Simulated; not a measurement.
# Cs6SbP: a trial structure relaxed, part 2 of 4

Aim: relax Cs6SbP from this start, ZrTiF6 type (Fm-3m, No. 225), and see where it ends.

DFT PBE, scalar-relativistic, plane waves, PAW. Earlier steps stand in the parts before.

## Step 3: Coarse relaxation

Contents of input.yaml:

```yaml
crystal:
  lattice:
    - [0.0, 5.9824644668, 5.9824644668]
    - [5.9824644668, 0.0, 5.9824644668]
    - [5.9824644668, 5.9824644668, 0.0]
  atoms:
    - { symbol: Cs, position: [0.24318, 0.24318, 0.75682] }
    - { symbol: Cs, position: [0.75682, 0.75682, 0.24318] }
    - { symbol: Cs, position: [0.75682, 0.24318, 0.24318] }
    - { symbol: Cs, position: [0.24318, 0.75682, 0.75682] }
    - { symbol: Cs, position: [0.24318, 0.75682, 0.24318] }
    - { symbol: Cs, position: [0.75682, 0.24318, 0.75682] }
    - { symbol: Sb, position: [0.0, 0.0, 0.0] }
    - { symbol: P, position: [0.5, 0.5, 0.5] }
basis:
  ecutwfc: 420
kpoints:
  mp_grid: { grid: [4, 4, 4] }
hamiltonian:
  xc: pbe
scf:
  occupations: { method: gaussian, width: 0.1 }
  lower_state_search: "off"
output:
  forces: true
  stress: true
  eigenvalues: true
relax:
  adjacent_minimum: "off"
  f_tol: 0.04
  max_steps: 70
  cell: { stress_tol: 0.4 }
```

The run is started by

```
> dft run input.yaml --threads 1 --pin off --max-ram 2560MiB --backend cpu --events-out ev --progress --plain --runs-dir out
```

The program printed:

```text
Warning: RAYON_NUM_THREADS=1 ignored (pool sized by the plan → 1); use --threads N
Engine: dft, aarch64-unknown-linux-gnu
Pseudopotentials: kind: paw
Pseudopotential: Cs, paw, valence charge 9, recommended cutoff 420 eV (normal), Cs.paw
Pseudopotential: Sb, paw, valence charge 15, recommended cutoff 420 eV (normal), Sb.paw
Pseudopotential: P, paw, valence charge 5, recommended cutoff 420 eV (normal), P.paw
Functional definition: PBE
  parameter kappa = 0.804
  parameter beta = 0.06672455060314922
  exchange = pbe_x(kappa = kappa, mu = beta*pi^2/3)
  correlation = pbe_c(beta = beta)
Crystal: 8 atoms, lattice volume = 428.223 Å³
Basis set: ecut = 420 eV, 8363 PW (Γ), exchange–correlation on 120×120×120 points (8 copies of the dense FFT grid, shifted against one another)
Bands: 45, of which v1, the nominal top of the filled ones, is band 37 counted from 1 (36 counted from 0)
Symmetry: 48 space group operations
Space group: Fm-3m (ITA 225), of the structure as read, at distance tolerance 7.5e-5 Å
k-points: 8 of 64
Non-local potential: Cs, projectors of the file, l = 0: 3, l = 1: 2, l = 2: 2, l = 3: 2
Non-local potential: Sb, projectors of the file, l = 0: 2, l = 1: 2, l = 2: 2, l = 3: 2
Non-local potential: P, projectors of the file, l = 0: 2, l = 1: 2, l = 2: 2
PAW form: soft (Blöchl's): semilocal exchange-correlation on the pseudo side does not see the compensation charge
PAW one-centre angular grid: Cs, 194 points (default); XC on 64 Gauss nodes
PAW one-centre angular grid: Sb, 590 points (default); XC on 64 Gauss nodes
PAW one-centre angular grid: P, 110 points (default); XC on 64 Gauss nodes
Initial density: superposition of atomic densities (neutral atoms: chi_scale 0, normalization atom), corrected by the library's trained network
Initial wavefunctions: pseudopotential atomic-orbital guess
Functional: x = pbe(κ = 0.804, μ = 0.2195149727645171), c = pbe(β = 0.06672455060314922)
SCF iter   1: F=—  HF=-41258.486299 eV  |F-HF|=—  |Δ(HF+E_count)|=         —  Δρ=1.59e-2  dr2=6.48e0  ethr=1.77e-3  ⟨swp⟩=15.0  Hψ=2341  notcnv=0
preconditioner: auto → LDOS  [insulator: Δε(μ)=0.104 eV  Ē_g=8.764 eV  σ=0.100 eV  W_gap=0.52  n_scr=58 (ndim 8)  ℏωp=12.9 eV  f_vac=0.176  D(μ)=11.29/eV (n_scr^D=64)  ε∞_Penn≈3.2  β→1.0]
SCF iter   2: F=—  HF=-41257.785390 eV  |F-HF|=—  |Δ(HF+E_count)|=   7.01e-1  Δρ=5.24e-3  dr2=2.44e-1  ethr=1.77e-3  ⟨swp⟩=3.6  Hψ=605  notcnv=0  defer=13
SCF iter   3: F=—  HF=-41257.829286 eV  |F-HF|=—  |Δ(HF+E_count)|=   4.39e-2  Δρ=2.97e-3  dr2=1.89e-1  ethr=3.30e-4  ⟨swp⟩=2.8  Hψ=762  notcnv=0  defer=13
SCF iter   4: F=—  HF=-41257.810810 eV  |F-HF|=—  |Δ(HF+E_count)|=   1.85e-2  Δρ=7.60e-4  dr2=1.25e-2  ethr=2.56e-4  ⟨swp⟩=1.9  Hψ=366  notcnv=0  defer=13
SCF iter   5: F=—  HF=-41257.810692 eV  |F-HF|=—  |Δ(HF+E_count)|=   1.18e-4  Δρ=2.89e-4  dr2=1.04e-3  ethr=1.69e-5  ⟨swp⟩=2.8  Hψ=559  notcnv=0  defer=13
SCF iter   6: F=—  HF=-41257.810855 eV  |F-HF|=—  |Δ(HF+E_count)|=   1.63e-4  Δρ=1.73e-4  dr2=2.22e-4  ethr=1.40e-6  ⟨swp⟩=2.1  Hψ=665  notcnv=0  defer=13
SCF iter   7: F=—  HF=-41257.810843 eV  |F-HF|=—  |Δ(HF+E_count)|=   1.23e-5  Δρ=3.96e-5  dr2=9.97e-6  ethr=3.00e-7  ⟨swp⟩=2.0  Hψ=661  notcnv=0  defer=13
SCF iter   8: F=—  HF=-41257.811004 eV  |F-HF|=—  |Δ(HF+E_count)|=   1.61e-4  Δρ=1.22e-5  dr2=1.47e-6  ethr=1.35e-8  ⟨swp⟩=2.4  Hψ=672  notcnv=0  defer=13
SCF iter   9: F=—  HF=-41257.811004 eV  |F-HF|=—  |Δ(HF+E_count)|=   4.94e-7  Δρ=6.51e-6  dr2=7.39e-7  ethr=1.99e-9  ⟨swp⟩=2.0  Hψ=651  notcnv=0  defer=13
SCF iter  10: F=—  HF=-41257.811004 eV  |F-HF|=—  |Δ(HF+E_count)|=   8.86e-8  Δρ=2.90e-6  dr2=1.60e-7  ethr=9.98e-10  ⟨swp⟩=3.0  Hψ=664  notcnv=0  defer=13
SCF iter  11: F=-41257.811004 eV  HF=-41257.811004 eV  |F-HF|=2.86e-8  |Δ(HF+E_count)|=   1.03e-8  Δρ=1.25e-6  dr2=3.27e-8  ethr=1.35e-10  ⟨swp⟩=15.6  Hψ=1818  notcnv=0
SCF 1 converged in 11 iterations: F = -41257.811004 eV  dr2 = 3.27e-8
relax step   1: F+E_penalty+E_count = -41257.81100424 eV  Δ(F+E_penalty+E_count) = +0.000e0 eV  max|allowed force component| = 2.653e0 eV/Å  Δτ_max = 0.0000 Å  P = +10.399 GPa  Ω = 428.223 Å³  (11 SCF iters, dr2 threshold 1.00e-7 eV, accepted)
Crystal: 8 atoms, lattice volume = 494.134 Å³
Basis set: ecut = 420 eV, 9577 PW (Γ), exchange–correlation on 120×120×120 points (8 copies of the dense FFT grid, shifted against one another)
Initial density: handed on by an earlier stage of this run
Initial wavefunctions: those handed on with the density
iter 1 solved again at ethr=1.12e-3 eV; its pass at ethr=3.10e-3 eV (dr2=8.30e-1 eV) is discarded
SCF iter   1: F=—  HF=-41262.442402 eV  |F-HF|=—  |Δ(HF+E_count)|=         —  Δρ=7.33e-3  dr2=8.21e-1  ethr=1.12e-3  ⟨swp⟩=1.4  Hψ=2144  notcnv=0
preconditioner: auto → LDOS  [metal: Δε(μ)=0.050 eV  Ē_g=8.864 eV  σ=0.100 eV  W_gap=0.27  n_scr=58 (ndim 8)  ℏωp=12.0 eV  f_vac=0.100  D(μ)=11.93/eV (n_scr^D=64)  β→1.0]
SCF iter   2: F=—  HF=-41262.386060 eV  |F-HF|=—  |Δ(HF+E_count)|=   5.63e-2  Δρ=4.20e-3  dr2=4.51e-1  ethr=1.11e-3  ⟨swp⟩=1.9  Hψ=386  notcnv=0
SCF iter   3: F=—  HF=-41262.349837 eV  |F-HF|=—  |Δ(HF+E_count)|=   3.62e-2  Δρ=2.35e-3  dr2=1.11e-1  ethr=6.10e-4  ⟨swp⟩=2.2  Hψ=422  notcnv=0
SCF iter   4: F=—  HF=-41262.335454 eV  |F-HF|=—  |Δ(HF+E_count)|=   1.44e-2  Δρ=7.78e-4  dr2=1.66e-2  ethr=1.49e-4  ⟨swp⟩=3.0  Hψ=624  notcnv=0
SCF iter   5: F=—  HF=-41262.332770 eV  |F-HF|=—  |Δ(HF+E_count)|=   2.68e-3  Δρ=2.97e-4  dr2=1.27e-3  ethr=2.25e-5  ⟨swp⟩=2.2  Hψ=548  notcnv=0  defer=1
SCF iter   6: F=—  HF=-41262.333045 eV  |F-HF|=—  |Δ(HF+E_count)|=   2.75e-4  Δρ=8.49e-5  dr2=5.61e-5  ethr=1.71e-6  ⟨swp⟩=2.0  Hψ=615  notcnv=0  defer=1
SCF iter   7: F=—  HF=-41262.333239 eV  |F-HF|=—  |Δ(HF+E_count)|=   1.94e-4  Δρ=3.01e-5  dr2=1.04e-5  ethr=7.58e-8  ⟨swp⟩=2.6  Hψ=667  notcnv=0  defer=1
SCF iter   8: F=—  HF=-41262.333243 eV  |F-HF|=—  |Δ(HF+E_count)|=   3.46e-6  Δρ=1.48e-5  dr2=2.44e-6  ethr=1.40e-8  ⟨swp⟩=2.1  Hψ=667  notcnv=0  defer=1
SCF iter   9: F=—  HF=-41262.333243 eV  |F-HF|=—  |Δ(HF+E_count)|=   1.81e-7  Δρ=6.97e-6  dr2=9.54e-7  ethr=1.08e-9  ⟨swp⟩=13.6  Hψ=1824  notcnv=0
SCF iter  10: F=-41262.333243 eV  HF=-41262.333243 eV  |F-HF|=3.81e-8  |Δ(HF+E_count)|=   3.97e-8  Δρ=2.21e-6  dr2=6.49e-8  ethr=1.08e-9  ⟨swp⟩=4.9  Hψ=1114  notcnv=0
SCF 2 converged in 10 iterations: F = -41262.333243 eV  dr2 = 6.49e-8
relax step   2: F+E_penalty+E_count = -41262.33324295 eV  Δ(F+E_penalty+E_count) = -4.522e0 eV  max|allowed force component| = 6.462e-2 eV/Å  Δτ_max = 0.1851 Å  P = +5.550 GPa  Ω = 494.134 Å³  energy of the carried Pulay correction = -1.337e-3 eV  (10 SCF iters, dr2 threshold 8.00e-7 eV, accepted)
Crystal: 8 atoms, lattice volume = 566.204 Å³
Basis set: ecut = 420 eV, 11017 PW (Γ), exchange–correlation on 120×120×120 points (8 copies of the dense FFT grid, shifted against one another)
iter 1 solved again at ethr=7.56e-4 eV; its pass at ethr=3.10e-3 eV (dr2=5.59e-1 eV) is discarded
SCF iter   1: F=—  HF=-41264.278575 eV  |F-HF|=—  |Δ(HF+E_count)|=         —  Δρ=4.34e-3  dr2=5.63e-1  ethr=7.56e-4  ⟨swp⟩=1.1  Hψ=2021  notcnv=0
preconditioner: auto → LDOS  [metal: Δε(μ)=0.084 eV  Ē_g=8.751 eV  σ=0.100 eV  W_gap=0.43  n_scr=64 (ndim 8)  ℏωp=11.3 eV  f_vac=0.281  D(μ)=12.56/eV (n_scr^D=64)  β→1.0]
SCF iter   2: F=—  HF=-41264.238442 eV  |F-HF|=—  |Δ(HF+E_count)|=   4.01e-2  Δρ=2.54e-3  dr2=2.04e-1  ethr=7.56e-4  ⟨swp⟩=1.4  Hψ=370  notcnv=0
SCF iter   3: F=—  HF=-41264.222113 eV  |F-HF|=—  |Δ(HF+E_count)|=   1.63e-2  Δρ=1.46e-3  dr2=4.57e-2  ethr=2.76e-4  ⟨swp⟩=1.9  Hψ=380  notcnv=0
SCF iter   4: F=—  HF=-41264.215078 eV  |F-HF|=—  |Δ(HF+E_count)|=   7.04e-3  Δρ=4.46e-4  dr2=6.59e-3  ethr=6.18e-5  ⟨swp⟩=2.0  Hψ=651  notcnv=0
SCF iter   5: F=—  HF=-41264.214512 eV  |F-HF|=—  |Δ(HF+E_count)|=   5.65e-4  Δρ=1.93e-4  dr2=9.89e-4  ethr=8.90e-6  ⟨swp⟩=2.0  Hψ=640  notcnv=0
SCF iter   6: F=—  HF=-41264.214369 eV  |F-HF|=—  |Δ(HF+E_count)|=   1.43e-4  Δρ=4.17e-5  dr2=2.63e-5  ethr=1.34e-6  ⟨swp⟩=2.1  Hψ=673  notcnv=0
SCF iter   7: F=—  HF=-41264.214538 eV  |F-HF|=—  |Δ(HF+E_count)|=   1.68e-4  Δρ=1.41e-5  dr2=1.89e-6  ethr=3.56e-8  ⟨swp⟩=2.9  Hψ=586  notcnv=0
SCF iter   8: F=-41264.214538 eV  HF=-41264.214538 eV  |F-HF|=1.24e-7  |Δ(HF+E_count)|=   4.37e-7  Δρ=4.35e-6  dr2=3.25e-7  ethr=1.08e-9  ⟨swp⟩=12.6  Hψ=1921  notcnv=0
SCF 3 converged in 8 iterations: F = -41264.214538 eV  dr2 = 3.25e-7
relax step   3: F+E_penalty+E_count = -41264.21453809 eV  Δ(F+E_penalty+E_count) = -1.881e0 eV  max|allowed force component| = 1.071e-2 eV/Å  Δτ_max = 0.0082 Å  P = +3.028 GPa  Ω = 566.204 Å³  energy of the carried Pulay correction = -2.599e-3 eV  (8 SCF iters, dr2 threshold 8.00e-7 eV, accepted)
[... 13 lines left out ...]
relax step   4: F+E_penalty+E_count = -41265.25171755 eV  Δ(F+E_penalty+E_count) = -1.037e0 eV  max|allowed force component| = 1.363e-3 eV/Å  Δτ_max = 0.0001 Å  P = +1.315 GPa  Ω = 645.051 Å³  energy of the carried Pulay correction = -3.789e-3 eV  (8 SCF iters, dr2 threshold 8.00e-7 eV, accepted)
[... 12 lines left out ...]
relax step   5: F+E_penalty+E_count = -41265.58730191 eV  Δ(F+E_penalty+E_count) = -3.356e-1 eV  max|allowed force component| = 8.961e-3 eV/Å  Δτ_max = 0.0013 Å  P = +0.140 GPa  Ω = 721.948 Å³  energy of the carried Pulay correction = -4.797e-3 eV  (7 SCF iters, dr2 threshold 8.00e-7 eV, accepted)
[... 13 lines left out ...]
relax step   6: F+E_penalty+E_count = -41265.79239904 eV  Δ(F+E_penalty+E_count) = -2.051e-1 eV  max|allowed force component| = 7.510e-3 eV/Å  Δτ_max = 0.0000 Å  P = +0.552 GPa  Ω = 721.948 Å³  stress off target by 5.52e-1 GPa  SCF on the basis re-selected at this cell (its energy is not comparable with the rows above)  (8 SCF iters)
[... 12 lines left out ...]
relax step   7: F+E_penalty+E_count = -41265.88768574 eV  Δ(F+E_penalty+E_count) = -9.529e-2 eV  max|allowed force component| = 7.522e-3 eV/Å  Δτ_max = 0.0021 Å  P = +0.201 GPa  Ω = 763.548 Å³  energy of the carried Pulay correction = -6.388e-4 eV  (6 SCF iters, dr2 threshold 7.62e-7 eV, accepted)
iter 1 solved again at ethr=3.35e-7 eV; its pass at ethr=3.10e-3 eV (dr2=2.48e-4 eV) is discarded
SCF iter   1: F=—  HF=-41265.888239 eV  |F-HF|=—  |Δ(HF+E_count)|=         —  Δρ=1.36e-5  dr2=8.25e-7  ethr=3.35e-7  ⟨swp⟩=5.4  Hψ=3042  notcnv=0
preconditioner: auto → LDOS  [metal: Δε(μ)=0.058 eV  Ē_g=8.719 eV  σ=0.100 eV  W_gap=0.32  n_scr=64 (ndim 8)  ℏωp=9.7 eV  f_vac=0.352  D(μ)=6.77/eV (n_scr^D=26)  β→1.0]
SCF iter   2: F=—  HF=-41265.888144 eV  |F-HF|=—  |Δ(HF+E_count)|=   9.49e-5  Δρ=3.85e-6  dr2=1.76e-7  ethr=1.12e-9  ⟨swp⟩=3.5  Hψ=710  notcnv=0
SCF iter   3: F=—  HF=-41265.888144 eV  |F-HF|=—  |Δ(HF+E_count)|=   7.73e-9  Δρ=1.82e-6  dr2=9.49e-8  ethr=2.37e-10  ⟨swp⟩=2.0  Hψ=659  notcnv=0
SCF iter   4: F=—  HF=-41265.888144 eV  |F-HF|=—  |Δ(HF+E_count)|=   3.16e-8  Δρ=9.95e-7  dr2=1.69e-8  ethr=1.28e-10  ⟨swp⟩=2.0  Hψ=416  notcnv=0
SCF iter   5: F=-41265.888144 eV  HF=-41265.888144 eV  |F-HF|=2.63e-9  |Δ(HF+E_count)|=   2.32e-8  Δρ=2.98e-7  dr2=3.22e-9  ethr=6.92e-12  ⟨swp⟩=14.5  Hψ=1764  notcnv=0
SCF 8 converged in 5 iterations: F = -41265.888144 eV  dr2 = 3.22e-9
relax step   8: F+E_penalty+E_count = -41265.88814406 eV  Δ(F+E_penalty+E_count) = -4.583e-4 eV  max|allowed force component| = 7.496e-3 eV/Å  Δτ_max = 0.0000 Å  P = +0.200 GPa  Ω = 763.548 Å³  stress off target by 2.00e-1 GPa  SCF on the basis re-selected at this cell (its energy is not comparable with the rows above)  (5 SCF iters)
basis re-selected at this cell: Δ(F+E_penalty+E_count) = -4.583e-4 eV, ΔP = -0.001 GPa vs the last step (what re-selecting the basis moved, of the pressure what is left beyond the Pulay correction that the steps carried, after the strain that the cell walked since its last selection, with what the two solves' SCF thresholds leave and, on support functions, any second-order correction that the steps lacked; it is no measure of the basis error at this ecutwfc). This SCF's stress stands 2.00e-1 GPa from its target on what of the cell is left free (relax.cell.stress_tol is 4.00e-1 GPa) and its largest allowed force component is 7.50e-3 eV/Å (relax.f_tol is 4.00e-2 eV/Å): within both
SCF converged after 5 iterations
Free energy (F): -41265.888144 eV
Harris-Foulkes:  -41265.888144 eV  (|F-HF|=2.63e-9)
Internal energy: -41265.854318 eV  (E = F + TS)
E sigma→0 (E₀):  -41265.871231 eV
Entropy (-TS):   -0.033826 eV (-4.228 meV/atom)
Fermi energy:    2.187418 eV
--- Per-component energies (eV) ---
  E_band       = -780.414837
  E_kinetic    = 1127.428555
  E_local      = -5955.816989  (includes V_loc(G=0)·N_el)
  E_nonlocal   = 577.210798
  E_hartree    = 2504.822888
  E_xc         = -1242.388527
  E_vxc        = -911.156576  (∫ρ·V_xc dr)
  E_paw        = -35545.628237  (= ΣΔE_a)
  E_vpaw       = -627.728212  (= ΣTr[D̂ρ^β])
  E_aug_tail   = -0.000007  (compensation charges beyond the density's cutoff)
  E_ewald      = -2731.482801
  E_smearing   = -0.033826  (= −TS)
  E_closure    = 0.000000  (closes the sum)
  Σ components = -41265.888144   (vs F -41265.888144, Δ=0.00e0)
--- Forces (eV/Å), atoms counted from 1 ---
  atom   1  Cs    -0.00000000    -0.00000000     0.00749629
  atom   2  Cs     0.00000000     0.00000000    -0.00749629
  atom   3  Cs     0.00749629    -0.00000000    -0.00000000
  atom   4  Cs    -0.00749629     0.00000000     0.00000000
  atom   5  Cs    -0.00000000     0.00749629    -0.00000000
  atom   6  Cs     0.00000000    -0.00749629     0.00000000
  atom   7  Sb     0.00000000    -0.00000000    -0.00000000
  atom   8  P      0.00000000    -0.00000000    -0.00000000
  max |Σ_I F_I| component: 3.36e-18 eV/Å
--- Stress (GPa, compression-positive) ---
        0.199791      -0.000000      -0.000000
       -0.000000       0.199791      -0.000000
       -0.000000      -0.000000       0.199791
  P = ⅓ Tr σ = 0.1998 GPa (1.998 kbar)
--- Band table (eV; the first three rows and the last of 8) ---
  k-point 0: bands = ["-25.2404", "-25.2404", "-25.2320", "-25.2320", "-25.2320", "-20.8167", "-20.8044", "-20.8044", "-20.8044", "-20.7984", "-20.7984", "-7.9561", "-7.8460", "-7.8460", "-7.8460", "-7.8108", "-7.8108", "-7.8108", "-7.7504", "-7.7504", "-7.7504", "-7.6902", "-7.6902", "-7.6902", "-7.4501", "-7.4501", "-7.4501", "-7.3673", "-7.3673", "-5.6218", "-4.8959", "1.1479", "1.1479", "1.1479", "1.5977", "2.2292", "2.2292", "2.2292", "2.9291", "3.4697", "3.4697", "3.8421", "3.8421", "3.8421", "4.1208"]
  k-point 1: bands = ["-25.2403", "-25.2403", "-25.2320", "-25.2320", "-25.2319", "-20.8153", "-20.8058", "-20.8037", "-20.8037", "-20.7991", "-20.7991", "-7.9091", "-7.8366", "-7.8352", "-7.8352", "-7.8169", "-7.7995", "-7.7995", "-7.7562", "-7.7562", "-7.7429", "-7.7014", "-7.7014", "-7.6979", "-7.5301", "-7.4426", "-7.4426", "-7.3825", "-7.3825", "-5.5156", "-4.9786", "1.2532", "1.2796", "1.2796", "1.6390", "2.0293", "2.0293", "2.2260", "2.8870", "3.5231", "3.5231", "3.5511", "3.7361", "3.7361", "4.0094"]
  k-point 2: bands = ["-25.2403", "-25.2403", "-25.2320", "-25.2320", "-25.2320", "-20.8134", "-20.8078", "-20.8027", "-20.8027", "-20.8002", "-20.8002", "-7.8536", "-7.8271", "-7.8182", "-7.8182", "-7.7964", "-7.7964", "-7.7956", "-7.7519", "-7.7519", "-7.7309", "-7.7205", "-7.7205", "-7.7101", "-7.6443", "-7.4265", "-7.4265", "-7.4062", "-7.4062", "-5.3580", "-5.1145", "1.4521", "1.5532", "1.6020", "1.6020", "1.6474", "1.6474", "2.4651", "2.5347", "3.5762", "3.5762", "3.6379", "3.6438", "3.6438", "3.6580"]
  k-point 7: bands = ["-25.2403", "-25.2403", "-25.2320", "-25.2320", "-25.2320", "-20.8122", "-20.8058", "-20.8045", "-20.8045", "-20.8003", "-20.7995", "-7.8274", "-7.8274", "-7.8112", "-7.7927", "-7.7909", "-7.7848", "-7.7848", "-7.7621", "-7.7621", "-7.7574", "-7.7398", "-7.7091", "-7.7091", "-7.6202", "-7.4701", "-7.4701", "-7.4046", "-7.3931", "-5.3482", "-5.1041", "1.2428", "1.2428", "1.5623", "1.6245", "2.0513", "2.0513", "2.7371", "2.7371", "2.8494", "2.8740", "3.7112", "3.7112", "4.1099", "4.1833"]
--- Relaxed structure (6 steps of the walk, 6 accepted, 2 SCFs on fresh bases) ---
  F+E_penalty+E_count = -41265.88814406 eV   max|allowed force component| = 7.496e-3 eV/Å   (the final SCF, on the basis selected at the relaxed cell)
  cell:  # Å, volume = 763.5479 Å³
    - [-7.591271246260945e-34, 7.254410089667229, 7.254410089667229]
    - [7.254410089667229, -1.4430252827536337e-33, 7.254410089667229]
    - [7.254410089667229, 7.254410089667229, -9.291055510359707e-34]
  atoms:
    - { symbol: Cs, position: [0.2596123051294082, 0.2596123051294082, 0.7403876948705921] }
    - { symbol: Cs, position: [0.740387694870592, 0.740387694870592, 0.25961230512940825] }
    - { symbol: Cs, position: [0.7403876948705921, 0.2596123051294082, 0.25961230512940825] }
    - { symbol: Cs, position: [0.25961230512940825, 0.740387694870592, 0.740387694870592] }
    - { symbol: Cs, position: [0.2596123051294082, 0.7403876948705921, 0.25961230512940825] }
    - { symbol: Cs, position: [0.740387694870592, 0.25961230512940825, 0.740387694870592] }
    - { symbol: Sb, position: [1.1935696041289223e-19, 2.960562327679184e-19, -2.0544122130380163e-19] }
    - { symbol: P, position: [0.5, 0.5, 0.5] }
```

It took 3.1 min on 1 thread of Arm Neoverse V1, shared host; peak memory 0.91 GiB.

The steps of the relaxation:

| step | E - E(step 1) (eV/cell) | largest force component (eV/Å) | pressure (GPa) | volume (Å³) |
| --- | --- | --- | --- | --- |
| 1 | 0.0000 | 2.6528 | 10.40 | 428.22 |
| 2 | -4.5222 | 0.0646 | 5.55 | 494.13 |
| 3 | -6.4035 | 0.0107 | 3.03 | 566.20 |
| 4 | -7.4407 | 0.0014 | 1.31 | 645.05 |
| 5 | -7.7763 | 0.0090 | 0.14 | 721.95 |
| 6 | -7.9814 | 0.0075 | 0.55 | 721.95 |
| 7 | -8.0767 | 0.0075 | 0.20 | 763.55 |
| 8 | -8.0771 | 0.0075 | 0.20 | 763.55 |

Step 1 is the start. Steps 6, 8 each repeat the geometry before them on a plane-wave basis chosen anew, so the energy can jump there without any move.

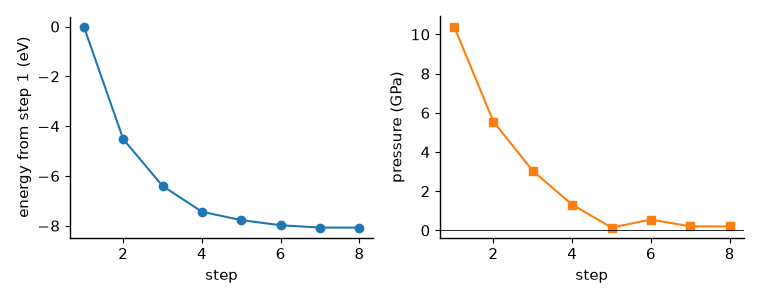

Energy and pressure along the relaxation.

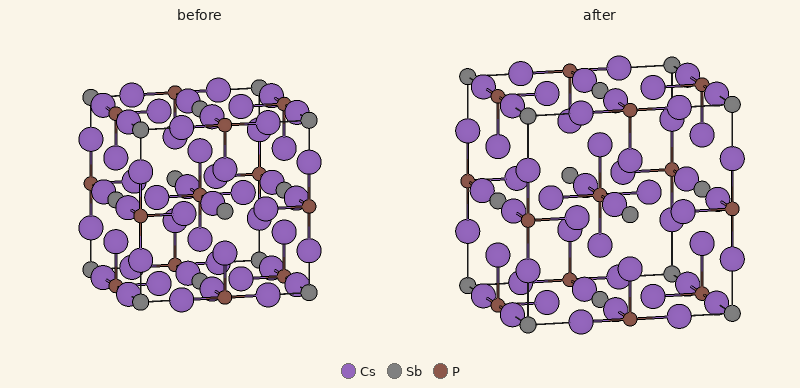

The structure before (left) and after (right) the relaxation, drawn at the same scale.

Lengths and angles in the start's conventional setting:

|  | before | after | change |
| --- | --- | --- | --- |
| a (Å) | 11.965 | 14.509 | +21.3 % |
| b (Å) | 11.965 | 14.509 | +21.3 % |
| c (Å) | 11.965 | 14.509 | +21.3 % |
| volume (Å³/atom) | 53.53 | 95.44 | +78.3 % |
| shortest distance (Å) | 2.910 | 3.488 | +19.9 % |
| space group (0.01 Å) | Fm-3m | Fm-3m | same |

Forces and stress were held to the start's 48 operations: a distortion of lower symmetry was not tested.

(Part 2 of 4 ends here.)
